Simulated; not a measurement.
# 2H-MoSSe bilayer (AA) in a perpendicular field

What dipole does a perpendicular field induce in the 2H-MoSSe bilayer (AA), and does the gap follow? A positive field points along +c.

Main program and level: unnamed code; plane-wave DFT, PBE-D3(BJ), built-in PAW, in the first sound run; inputs show where later runs differ.

### Step 1. The structure

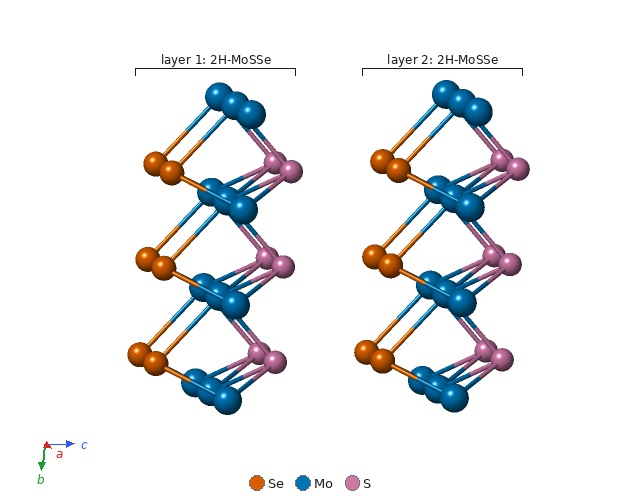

The cell as given, from the side, with the c axis across the page (selenium orange, molybdenum blue, sulfur pink). 2×3×1 cells are drawn. Bonds to atoms that aren't drawn are left out. Some periodic images of atoms are drawn too.

The cell holds 6 atoms: 2 Se, 2 Mo and 2 S. Its edges and angles: a = 3.250 Å, b = 3.250 Å, c = 50.636 Å, α = 90.0°, β = 90.0°, γ = 120.0°. Regions: layer 1: 2H-MoSSe, 3 atoms (1 Se, 1 Mo and 1 S); layer 2: 2H-MoSSe, 3 atoms (1 Se, 1 Mo and 1 S). Vacuum lies along c.

As a file:

```cif
data_structure
_symmetry_space_group_name_H-M 'P 1'
_symmetry_Int_Tables_number 1
_cell_length_a 3.2500
_cell_length_b 3.2500
_cell_length_c 50.6361
_cell_angle_alpha 90.000
_cell_angle_beta 90.000
_cell_angle_gamma 120.000
_cell_volume 463.19
loop_
_atom_site_label
_atom_site_type_symbol
_atom_site_fract_x
_atom_site_fract_y
_atom_site_fract_z
_atom_site_occupancy
Se1 Se 0.33333 0.66667 0.40287 1
Mo2 Mo 0.00000 0.00000 0.43859 1
S3 S 0.33333 0.66667 0.46988 1
Se4 Se 0.33333 0.66667 0.53012 1
Mo5 Mo 0.00000 0.00000 0.56583 1
S6 S 0.33333 0.66667 0.59713 1
```

### Step 2. Relaxing the slab

The starting cell is a guess, so the in-plane lattice and the atoms are relaxed first, with the slab cut off from its images along the normal.

input.yaml

```yaml
crystal:
  lattice:
    - [3.25, 0.0, 0.0]
    - [-1.625, 2.8145825623, 0.0]
    - [0.0, 0.0, 50.6361427554]
  atoms:
    - { symbol: Se, position: [0.3333333333, 0.6666666667, 0.4028742888] }
    - { symbol: Mo, position: [0.0, 0.0, 0.4385884125] }
    - { symbol: S, position: [0.3333333333, 0.6666666667, 0.469883172] }
    - { symbol: Se, position: [0.3333333333, 0.6666666667, 0.530116828] }
    - { symbol: Mo, position: [0.0, 0.0, 0.5658309517] }
    - { symbol: S, position: [0.3333333333, 0.6666666667, 0.5971257112] }
  periodic: [true, true, false]
kpoints:
  mp_grid: { grid: [12, 12, 1] }
hamiltonian:
  xc: pbe
  dispersion: d3bj
scf:
  occupations: { method: fermi_dirac, width: 0.05 }
  convergence: { dr2_threshold: 1.0e-09 }
relax:
  f_tol: 0.004
  max_steps: 90
  cell: {}
output:
  write_potential: true
  write_density: true
  volumetric_format: npy
```

Command:

```bash
> dft run input.yaml --threads 4 --pin off --max-ram 6144MiB --backend cpu --events-out ev --progress --plain --runs-dir out
```

Numbers of over 12 decimals in the logs are rounded to 6 here.

Log:

```text
Warning: relax.cell: scf.convergence.dr2_threshold = 1e-9 eV is looser than the 1.5248839739e-10 eV advised for a relaxation that steers and ends on the stress (1e-10 eV for each atom of the cell: 6, times the square of relax.cell.stress_2d_tol = 0.05 N/m over 19.8 Å (the atoms' height at the walk's start and 5 Å past either face), 2.521e-2 GPa, over a crystal's default 0.05). What an SCF threshold leaves in a stress goes as its square root, and in the free energy as the threshold itself, and one threshold admits the most on a small cell: [figures from the program's tests cut] Set scf.convergence.dr2_threshold to 1.5248839739e-10 eV or tighter. [rest of the remark cut]
Engine: dft, x86_64-unknown-linux-gnu
Pseudopotentials: kind: paw
Pseudopotential: Se, paw, valence charge 16, recommended cutoff 420 eV (normal), Se.paw
Pseudopotential: Mo, paw, valence charge 14, recommended cutoff 420 eV (normal), Mo.paw
Pseudopotential: S, paw, valence charge 6, recommended cutoff 420 eV (normal), S.paw
Functional definition: PBE
  parameter kappa = 0.804
  parameter beta = 0.066725
  exchange = pbe_x(kappa = kappa, mu = beta*pi^2/3)
  correlation = pbe_c(beta = beta)
Crystal: 6 atoms, lattice volume = 463.189 Å³
Basis set: ecut = 420 eV, 9229 PW (Γ), exchange–correlation on 48×48×720 points (8 copies of the dense FFT grid, shifted against one another)
Bands: 44, of which v1, the nominal top of the filled ones, is band 36 counted from 1 (35 counted from 0)
Symmetry: 6 space group operations
Space group: P3m1 (ITA 156), of the structure as read, at distance tolerance 7.7e-5 Å
k-points: 19 of 144 (time reversal used)
Non-local potential: Se, projectors of the file, l = 0: 2, l = 1: 2, l = 2: 3, l = 3: 1
Non-local potential: Mo, projectors of the file, l = 0: 3, l = 1: 2, l = 2: 2, l = 3: 1
Non-local potential: S, projectors of the file, l = 0: 2, l = 1: 2, l = 2: 2
PAW form: soft (Blöchl's): semilocal exchange-correlation on the pseudo side does not see the compensation charge
PAW one-centre angular grid: Se, 590 points (default); XC on 64 Gauss nodes
PAW one-centre angular grid: Mo, 590 points (default); XC on 64 Gauss nodes
PAW one-centre angular grid: S, 110 points (default); XC on 64 Gauss nodes
Initial density: superposition of atomic densities (neutral atoms: chi_scale 0, normalization atom), corrected by the library's trained network
Initial wavefunctions: pseudopotential atomic-orbital guess
Functional: x = pbe(κ = 0.804, μ = 0.219515), c = pbe(β = 0.066725)
SCF iter   1: F=—  HF=-22660.804122 eV  |F-HF|=—  |Δ(HF+E_count)|=         —  Δρ=3.54e-3  dr2=3.25e-1  ethr=1.77e-3  ⟨swp⟩=16.7  Hψ=5314  notcnv=0
preconditioner: auto → Resta (q_TF=auto, 2.001 Å⁻¹)  ε∞=2.9  [insulator: Δε(μ)=0.710 eV  Ē_g=7.563 eV  σ=0.050 eV  W_gap=1.00  n_scr=32 (ndim 8)  ℏωp=10.4 eV  f_vac=0.733  D(μ)=0.00/eV (n_scr^D=0)  ε∞_Penn≈2.9  vacuum switching on, ρ_ref=4.1e-3 e/Å³]
SCF iter   2: F=—  HF=-22660.852256 eV  |F-HF|=—  |Δ(HF+E_count)|=   4.81e-2  Δρ=4.26e-3  dr2=8.93e-1  ethr=4.52e-4  ⟨swp⟩=4.3  Hψ=1818  notcnv=0  defer=27  recentre
SCF iter   3: F=—  HF=-22660.789111 eV  |F-HF|=—  |Δ(HF+E_count)|=   6.31e-2  Δρ=1.78e-3  dr2=2.19e-2  ethr=4.52e-4  ⟨swp⟩=3.2  Hψ=2130  notcnv=0  defer=23
SCF iter   4: F=—  HF=-22660.793598 eV  |F-HF|=—  |Δ(HF+E_count)|=   4.49e-3  Δρ=7.27e-4  dr2=1.30e-2  ethr=3.04e-5  ⟨swp⟩=3.2  Hψ=1666  notcnv=0  defer=24
SCF iter   5: F=—  HF=-22660.792614 eV  |F-HF|=—  |Δ(HF+E_count)|=   9.84e-4  Δρ=2.01e-4  dr2=5.03e-4  ethr=1.80e-5  ⟨swp⟩=2.4  Hψ=1043  notcnv=0  defer=24
SCF iter   6: F=—  HF=-22660.792676 eV  |F-HF|=—  |Δ(HF+E_count)|=   6.20e-5  Δρ=1.60e-4  dr2=2.68e-4  ethr=6.98e-7  ⟨swp⟩=3.3  Hψ=1592  notcnv=0  defer=24
SCF iter   7: F=—  HF=-22660.792663 eV  |F-HF|=—  |Δ(HF+E_count)|=   1.31e-5  Δρ=7.85e-5  dr2=5.50e-5  ethr=3.72e-7  ⟨swp⟩=2.8  Hψ=1345  notcnv=0  defer=24
SCF iter   8: F=—  HF=-22660.792704 eV  |F-HF|=—  |Δ(HF+E_count)|=   4.14e-5  Δρ=4.14e-5  dr2=1.45e-5  ethr=7.64e-8  ⟨swp⟩=2.2  Hψ=1247  notcnv=0  defer=24
SCF iter   9: F=—  HF=-22660.792709 eV  |F-HF|=—  |Δ(HF+E_count)|=   4.68e-6  Δρ=2.40e-5  dr2=7.76e-6  ethr=2.01e-8  ⟨swp⟩=3.1  Hψ=1383  notcnv=0  defer=24
SCF iter  10: F=—  HF=-22660.792710 eV  |F-HF|=—  |Δ(HF+E_count)|=   1.29e-6  Δρ=6.00e-6  dr2=2.63e-7  ethr=1.08e-8  ⟨swp⟩=2.8  Hψ=1209  notcnv=0  defer=24
SCF iter  11: F=—  HF=-22660.792574 eV  |F-HF|=—  |Δ(HF+E_count)|=   1.36e-4  Δρ=2.59e-6  dr2=6.06e-8  ethr=3.65e-10  ⟨swp⟩=3.4  Hψ=1803  notcnv=0  defer=23
SCF iter  12: F=—  HF=-22660.792574 eV  |F-HF|=—  |Δ(HF+E_count)|=   4.29e-8  Δρ=1.04e-6  dr2=1.12e-8  ethr=8.41e-11  ⟨swp⟩=3.1  Hψ=1375  notcnv=0  defer=23
SCF iter  13: F=—  HF=-22660.792574 eV  |F-HF|=—  |Δ(HF+E_count)|=   6.53e-9  Δρ=3.58e-7  dr2=1.51e-9  ethr=1.55e-11  ⟨swp⟩=3.0  Hψ=1707  notcnv=0  defer=23
SCF iter  14: F=-22660.792574 eV  HF=-22660.792574 eV  |F-HF|=1.64e-10  |Δ(HF+E_count)|=   1.60e-9  Δρ=1.16e-7  dr2=1.99e-10  ethr=1.39e-12  ⟨swp⟩=11.8  Hψ=5928  notcnv=0
SCF 1 converged in 14 iterations: F = -22660.792574 eV  dr2 = 1.99e-10
  greatest PAW one-centre occupation: 1.000 electrons in one spin orbital (limit 2), on the Se atom at site 3 (counted from 0), in its partial waves of l = 2
relax step   1: F+E_penalty+E_count = -22660.79257376 eV  Δ(F+E_penalty+E_count) = +0.000e0 eV  max|allowed force component| = 1.959e0 eV/Å  Δτ_max = 0.0000 Å  P = -8.176 N/m  Ω = 463.189 Å³  fix = [c, alpha, beta]  reactions: c -0.000 N/m  (14 SCF iters, accepted)
Crystal: 6 atoms, lattice volume = 459.103 Å³
Basis set: ecut = 420 eV, 9097 PW (Γ), exchange–correlation on 48×48×720 points (8 copies of the dense FFT grid, shifted against one another)
Initial density: handed on by an earlier stage of this run
Initial wavefunctions: those handed on with the density
iter 1 solved again at ethr=2.90e-4 eV; its pass at ethr=3.10e-3 eV (dr2=2.09e-1 eV) is discarded
SCF iter   1: F=—  HF=-22661.046820 eV  |F-HF|=—  |Δ(HF+E_count)|=         —  Δρ=5.97e-3  dr2=2.23e-1  ethr=2.90e-4  ⟨swp⟩=2.0  Hψ=5279  notcnv=0
preconditioner: auto → Resta (q_TF=auto, 2.004 Å⁻¹)  ε∞=2.7  [insulator: Δε(μ)=0.537 eV  Ē_g=8.041 eV  σ=0.050 eV  W_gap=0.99  n_scr=32 (ndim 8)  ℏωp=10.4 eV  f_vac=0.738  D(μ)=0.01/eV (n_scr^D=0)  ε∞_Penn≈2.7  vacuum switching on, ρ_ref=4.7e-3 e/Å³]
SCF iter   2: F=—  HF=-22661.030100 eV  |F-HF|=—  |Δ(HF+E_count)|=   1.67e-2  Δρ=3.89e-3  dr2=1.39e-1  ethr=2.90e-4  ⟨swp⟩=3.6  Hψ=1585  notcnv=0
SCF iter   3: F=—  HF=-22661.011035 eV  |F-HF|=—  |Δ(HF+E_count)|=   1.91e-2  Δρ=1.97e-3  dr2=1.41e-2  ethr=1.93e-4  ⟨swp⟩=2.2  Hψ=1150  notcnv=0  defer=8
[...]
SCF iter   9: F=—  HF=-22661.156752 eV  |F-HF|=—  |Δ(HF+E_count)|=   6.38e-5  Δρ=2.55e-5  dr2=5.65e-6  ethr=4.84e-8  ⟨swp⟩=3.8  Hψ=1879  notcnv=0  defer=26
SCF iter  10: F=—  HF=-22661.156616 eV  |F-HF|=—  |Δ(HF+E_count)|=   1.36e-4  Δρ=1.96e-5  dr2=4.73e-6  ethr=7.84e-9  ⟨swp⟩=3.4  Hψ=1610  notcnv=0  defer=26
SCF iter  11: F=—  HF=-22661.156616 eV  |F-HF|=—  |Δ(HF+E_count)|=   4.89e-7  Δρ=3.47e-6  dr2=6.74e-8  ethr=6.57e-9  ⟨swp⟩=2.7  Hψ=1102  notcnv=0  defer=26
SCF iter  12: F=—  HF=-22661.156616 eV  |F-HF|=—  |Δ(HF+E_count)|=   9.04e-8  Δρ=1.23e-6  dr2=1.25e-8  ethr=9.36e-11  ⟨swp⟩=4.0  Hψ=2013  notcnv=0  defer=26
SCF iter  13: F=—  HF=-22661.156616 eV  |F-HF|=—  |Δ(HF+E_count)|=   7.97e-9  Δρ=5.33e-7  dr2=7.97e-9  ethr=1.74e-11  ⟨swp⟩=3.0  Hψ=1677  notcnv=0  defer=26
SCF iter  14: F=-22661.156616 eV  HF=-22661.156616 eV  |F-HF|=8.51e-10  |Δ(HF+E_count)|=  2.76e-10  Δρ=1.96e-7  dr2=3.10e-10  ethr=1.39e-12  ⟨swp⟩=11.0  Hψ=7120  notcnv=0
SCF 3 converged in 14 iterations: F = -22661.156616 eV  dr2 = 3.10e-10
  Residual-converged pass: ⟨swp⟩=1.1  Hψ=926  notcnv=0  max |occ|·‖R‖ = 7.0e-9 eV (tolerance 1.0e-8 eV)  dr2=3.10e-10  dr2_onsite=7.62e-11  max |Δocc| = 9.2e-14
relax step   3: F+E_penalty+E_count = -22661.15661580 eV  Δ(F+E_penalty+E_count) = -1.452e-1 eV  max|allowed force component| = 2.059e-1 eV/Å  Δτ_max = 0.1945 Å  P = -2.122 N/m  Ω = 457.476 Å³  energy of the carried Pulay correction = +1.616e-4 eV  fix = [c, alpha, beta]  reactions: c -0.000 N/m  (14 SCF iters, accepted)
[...]
relax step   4: F+E_penalty+E_count = -22661.16450910 eV  Δ(F+E_penalty+E_count) = -7.893e-3 eV  max|allowed force component| = 1.114e-1 eV/Å  Δτ_max = 0.0589 Å  P = -0.327 N/m  Ω = 453.879 Å³  energy of the carried Pulay correction = +2.644e-4 eV  fix = [c, alpha, beta]  reactions: c -0.000 N/m  (14 SCF iters, accepted)
[...]
relax step   5: F+E_penalty+E_count = -22661.16526016 eV  Δ(F+E_penalty+E_count) = -7.511e-4 eV  max|allowed force component| = 4.902e-2 eV/Å  Δτ_max = 0.0241 Å  P = +0.089 N/m  Ω = 452.851 Å³  energy of the carried Pulay correction = +2.939e-4 eV  fix = [c, alpha, beta]  reactions: c +0.000 N/m  (12 SCF iters, accepted)
[...]
relax step   6: F+E_penalty+E_count = -22661.16533213 eV  Δ(F+E_penalty+E_count) = -7.197e-5 eV  max|allowed force component| = 4.903e-3 eV/Å  Δτ_max = 0.0026 Å  P = -0.004 N/m  Ω = 453.189 Å³  energy of the carried Pulay correction = +2.842e-4 eV  fix = [c, alpha, beta]  reactions: c -0.000 N/m  (9 SCF iters, accepted)
[...]
relax step   7: F+E_penalty+E_count = -22661.16533420 eV  Δ(F+E_penalty+E_count) = -2.065e-6 eV  max|allowed force component| = 1.497e-4 eV/Å  Δτ_max = 0.0003 Å  P = -0.000 N/m  Ω = 453.157 Å³  energy of the carried Pulay correction = +2.851e-4 eV  fix = [c, alpha, beta]  reactions: c -0.000 N/m  (6 SCF iters, accepted)
Initial wavefunctions: pseudopotential atomic-orbital guess (no wavefunctions were taken with the density)
iter 1 solved again at ethr=1.33e-7 eV; its pass at ethr=3.10e-3 eV (dr2=9.54e-5 eV) is discarded
SCF iter   1: F=—  HF=-22661.165175 eV  |F-HF|=—  |Δ(HF+E_count)|=         —  Δρ=1.46e-5  dr2=1.43e-7  ethr=1.33e-7  ⟨swp⟩=6.6  Hψ=9581  notcnv=0
SCF iter   2: F=—  HF=-22661.165033 eV  |F-HF|=—  |Δ(HF+E_count)|=   1.42e-4  Δρ=7.25e-6  dr2=3.52e-8  ethr=1.99e-10  ⟨swp⟩=4.6  Hψ=2497  notcnv=0
SCF iter   3: F=—  HF=-22661.165033 eV  |F-HF|=—  |Δ(HF+E_count)|=   3.11e-8  Δρ=1.62e-6  dr2=2.50e-8  ethr=4.89e-11  ⟨swp⟩=2.9  Hψ=1654  notcnv=0
SCF iter   4: F=—  HF=-22661.165033 eV  |F-HF|=—  |Δ(HF+E_count)|=   1.05e-9  Δρ=9.23e-7  dr2=1.77e-8  ethr=3.48e-11  ⟨swp⟩=2.9  Hψ=1302  notcnv=0
SCF iter   5: F=—  HF=-22661.165033 eV  |F-HF|=—  |Δ(HF+E_count)|=  6.18e-10  Δρ=4.09e-7  dr2=3.07e-9  ethr=2.46e-11  ⟨swp⟩=1.8  Hψ=1101  notcnv=0
SCF iter   6: F=-22661.165033 eV  HF=-22661.165033 eV  |F-HF|=4.84e-10  |Δ(HF+E_count)|=  3.09e-10  Δρ=1.73e-7  dr2=3.01e-10  ethr=1.39e-12  ⟨swp⟩=13.1  Hψ=7045  notcnv=0
SCF 8 converged in 6 iterations: F = -22661.165033 eV  dr2 = 3.01e-10
relax step   8: F+E_penalty+E_count = -22661.16503275 eV  Δ(F+E_penalty+E_count) = +3.015e-4 eV  max|allowed force component| = 9.292e-5 eV/Å  Δτ_max = 0.0000 Å  P = +0.002 N/m  Ω = 453.157 Å³  fix = [c, alpha, beta]  reactions: c +0.000 N/m  stress off target by 2.29e-3 N/m on what of the cell is left free  SCF on the basis re-selected at this cell (its energy is not comparable with the rows above)  (6 SCF iters)
basis re-selected at this cell: Δ(F+E_penalty+E_count) = +3.015e-4 eV, ΔP = +0.003 N/m vs the last step (what re-selecting the basis moved, of the pressure what is left beyond the Pulay correction that the steps carried, after the strain that the cell walked since its last selection, with what the two solves' SCF thresholds leave and, on support functions, any second-order correction that the steps lacked; it is no m [...]
SCF converged after 6 iterations
Free energy (F): -22661.165033 eV
Harris-Foulkes:  -22661.165033 eV  (|F-HF|=4.84e-10)
Internal energy: -22661.165028 eV  (E = F + TS)
E sigma→0 (E₀):  -22661.165030 eV
Entropy (-TS):   -0.000005 eV (-0.001 meV/atom)
Fermi energy:    -4.790665 eV
--- Per-component energies (eV) ---
  E_band       = -2193.323159
  E_kinetic    = 1336.341470
  E_local      = -452511.519284  (includes V_loc(G=0)·N_el)
  E_nonlocal   = -848.929753
  E_hartree    = 225261.202313
  E_xc         = -771.656667
  E_vxc        = -832.031523  (∫ρ·V_xc dr)
  E_paw        = -11425.547240  (= ΣΔE_a)
  E_vpaw       = 140.413277  (= ΣTr[D̂ρ^β])
  E_aug_tail   = -0.001113  (compensation charges beyond the density's cutoff)
  E_ewald      = 216301.188359
  E_disp       = -2.243113  (pairwise vdW)
  E_smearing   = -0.000005  (= −TS)
  E_closure    = 0.000000  (closes the sum)
  Σ components = -22661.165033   (vs F -22661.165033, Δ=0.00e0)
--- Forces (eV/Å), atoms counted from 1 ---
  atom   1  Se     0.00000000    -0.00000000     0.00007822
  atom   2  Mo    -0.00000000     0.00000000    -0.00005585
  atom   3  S      0.00000000    -0.00000000    -0.00002517
  atom   4  Se     0.00000000    -0.00000000     0.00002844
  atom   5  Mo    -0.00000000     0.00000000     0.00006491
  atom   6  S      0.00000000    -0.00000000    -0.00009339
  max |Σ_I F_I| component: 2.83e-6 eV/Å
--- 2D stress c σ (N/m, compression-positive) ---
        0.002292      -0.000000      -0.000000
        0.000000       0.002292      -0.000000
       -0.000000      -0.000000       0.000000
  P = ½ c Tr σ = 0.0023 N/m
--- Band table (eV; the first three rows and the last of 19) ---
  k-point 0: bands = [... 32 lower, -6.4146, -6.4146, -5.9290, -5.2847, -3.0752, -3.0752, -2.7340, -2.7340, ... 4 higher]
  k-point 1: bands = [... 32 lower, -6.5531, -6.4498, -5.8772, -5.3374, -3.2567, -3.1370, -2.9958, -2.7905, ... 4 higher]
  k-point 2: bands = [... 32 lower, -6.7848, -6.5838, -6.0209, -5.5617, -3.8155, -3.4032, -3.2455, -2.9725, ... 4 higher]
  k-point 18: bands = [... 32 lower, -8.1437, -7.3840, -5.9629, -5.2797, -4.2836, -3.5976, -3.1898, -2.5953, ... 4 higher]
  the weakly bound empty levels are not read free of the cell's end (no_gap_told)
--- Relaxed structure (7 steps of the walk, 7 accepted, 1 SCFs on fresh bases) ---
  F+E_penalty+E_count = -22661.16503275 eV   max|allowed force component| = 9.292e-5 eV/Å   (the final SCF, on the basis selected at the relaxed cell)
  cell:  # Å, volume = 453.1572 Å³
    - [3.214614, -2.619092768292679e-18, 0]
    - [-1.607307, 2.783937, 0]
    - [0, 0, 50.6361427554]
  atoms:
    - { symbol: Se, position: [0.333333, 0.666667, 0.400765] }
    - { symbol: Mo, position: [4.66993390268474e-18, -3.700743415524894e-17, 0.434539] }
    - { symbol: S, position: [0.333333, 0.666667, 0.464795] }
    - { symbol: Se, position: [0.333333, 0.666667, 0.535501] }
    - { symbol: Mo, position: [-3.954892060015901e-18, -3.700743415524894e-17, 0.569261] }
    - { symbol: S, position: [0.333333, 0.666667, 0.599558] }
```

Wall time 85 s (4 threads of Intel Xeon Platinum 8488C (Sapphire Rapids), shared host); peak memory 1 GiB.

The steps of the relaxation:

```csv
step,energy less that of the first step (eV),largest force component (eV/Å),volume (Å³)
1,0.0000,1.9586,463.19
2,-0.2188,1.4686,459.10
3,-0.3640,0.2059,457.48
4,-0.3719,0.1114,453.88
5,-0.3727,0.0490,452.85
6,-0.3728,0.0049,453.19
7,-0.3728,0.0001,453.16
8*,-0.3725,0.0001,453.16
```

Relaxation steps marked * repeat the geometry before them on a plane-wave basis chosen anew for their cell, so energy and pressure can jump there.

The run keeps the 6 symmetry operations that it works with, so distortions that break them were not tested.

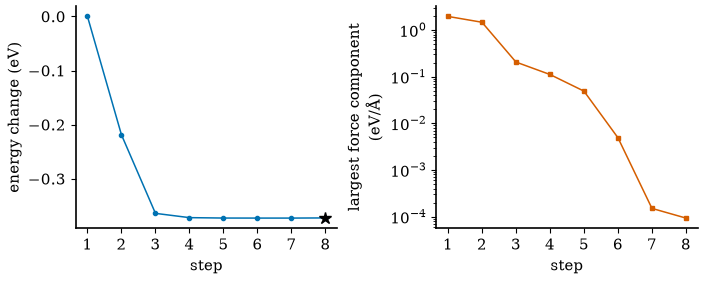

Energy and largest force along the relaxation. Stars mark steps on a basis chosen anew.

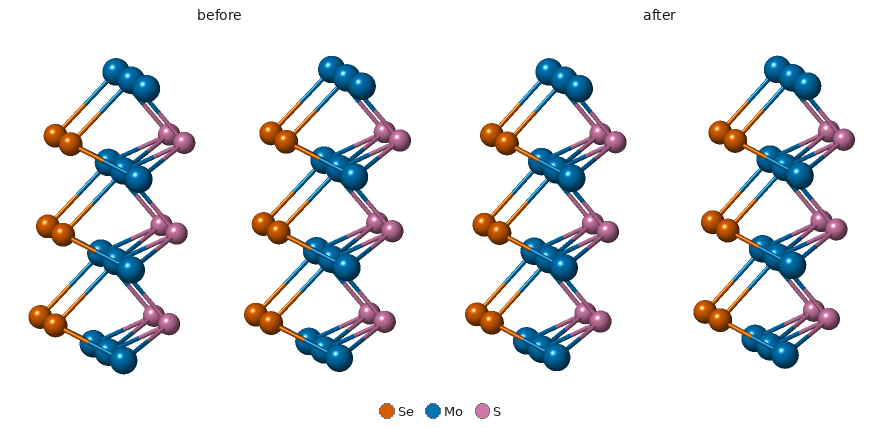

The structure before and after the relaxation, drawn at the same scale. Bonds to atoms that aren't drawn are left out.

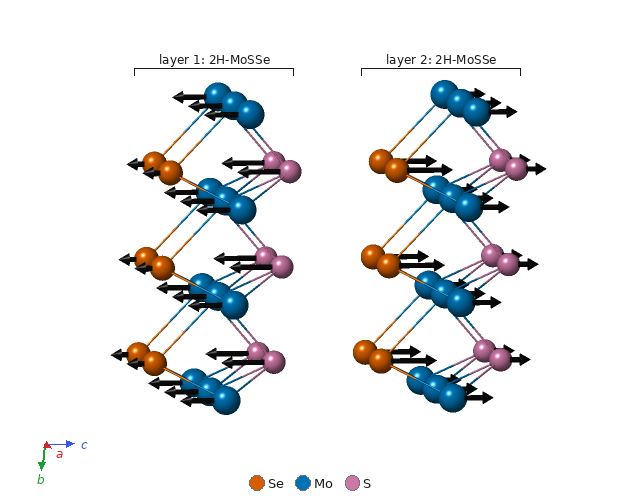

Displacements in the relaxation, exaggerated, measured against the changing cell; the longest in the cell stands for 0.27 Å. Bonds to atoms that aren't drawn are left out. 2×3×1 cells are drawn. Some periodic images of atoms are drawn too.

```csv
cell as run,before,after,change
a (Å),3.250,3.215,-1.1 %
b (Å),3.250,3.215,-1.1 %
```

The atoms that moved most (Å, along periodic axes as changes of fractional coordinates times the final cell, across vacuum about the mean position):

```csv
atom,dx,dy,dz,length
Se4,0.000,0.000,0.273,0.273
S3,0.000,0.000,-0.258,0.258
Mo2,0.000,0.000,-0.205,0.205
Mo5,0.000,0.000,0.174,0.174
S6,0.000,0.000,0.123,0.123
Se1,0.000,0.000,-0.107,0.107
```

Final coordinates:

```xyz
6
Lattice="3.2146 0.0000 0.0000 -1.6073 2.7839 0.0000 0.0000 0.0000 50.6361" Properties=species:S:1:pos:R:3
Se    0.0000    1.8560   20.2932
Mo    0.0000    0.0000   22.0034
S     0.0000    1.8560   23.5354
Se    0.0000    1.8560   27.1157
Mo    0.0000    0.0000   28.8252
S     0.0000    1.8560   30.3593
```

The lattice constant a goes from 3.250 to 3.215 Å.

[end of part 1 of 4]

[Logs are printed without paths, hosts, clocks, repeated set-up lines and the standing remarks that a program may print on its own settings, such as how far it seeks lower states.]

[Hosts, paths, dates, database ids (printed as entryN), source tags and the programs' standing remarks are cut or masked in the printed files.]

[Maps of the electrostatic potential energy from the program leave out the sawtooth potential of an applied field or a dipole correction, so their vacuum need not be flat; planar profiles and work functions include it.]
